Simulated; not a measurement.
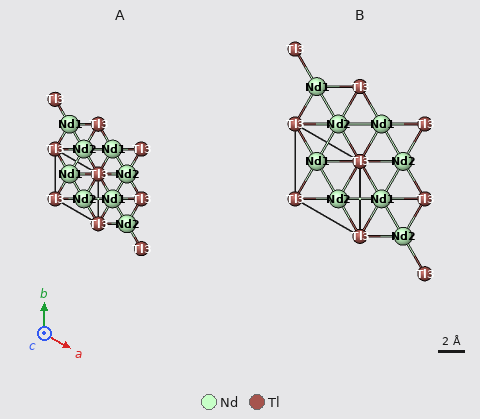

Two geometries of solid Nd2Tl (a generated structure, set up in P6/mmm) (coarse preliminary run), drawn at one scale. One is the start of a relaxation, the other its converged end. Style: ball-and-stick. Shown: the cell of the calculation, repeated 2 × 2 × 1 with one cell outlined, along the c axis.

All numbers below come from DFT PBE, scalar-relativistic, plane waves, PAW; 4f electrons in the core of a trivalent norm-conserving potential. (plane-wave cutoff 660 eV; k-point mesh 6 × 6 × 4; occupations gaussian; smearing width 0.1 eV; no spin polarisation; cell and atoms relaxed; force threshold 0.04 eV/Å; at most 70 steps)

Q: Which one is relaxed?

A: Structure B is the relaxed one. The atoms keep their places relative to the cell (all moves are under 0.005 Å). Cell: a = b 3.921 → 5.898 Å (+50.4 %), c 4.390 → 3.230 Å (−26.4 %). Volume +66.4 %. Some distances before and after: Tl3–Tl3 4.390 → 3.230 Å, Nd1–Nd1 4.390 → 3.230 Å, Nd1–Nd2 2.264 → 3.405 Å, Nd1–Tl3 2.264 → 3.405 Å. The space group stays P6/mmm (No. 191). After 16 accepted moves (18 points after the start) the energy has fallen by 11201 meV per atom. All forces vanish by symmetry, so only the cell relaxes. The pressure goes from 253.23 to 0.00 GPa. At 2 points the geometry stayed and the basis and grid were re-selected for the new cell (energy shift of 244 meV per atom at most each time).

The PBE cell relaxation behind this (3 atoms in its input) took 74 s of wall time on one thread of Arm Neoverse V1, with a peak memory of 0.4 GiB. Command: `dft run input.yaml --threads 1 --pin off --max-ram 2560MiB --backend cpu --events-out ev --progress --plain --runs-dir out`. The host was shared with other jobs. The program was a development build.
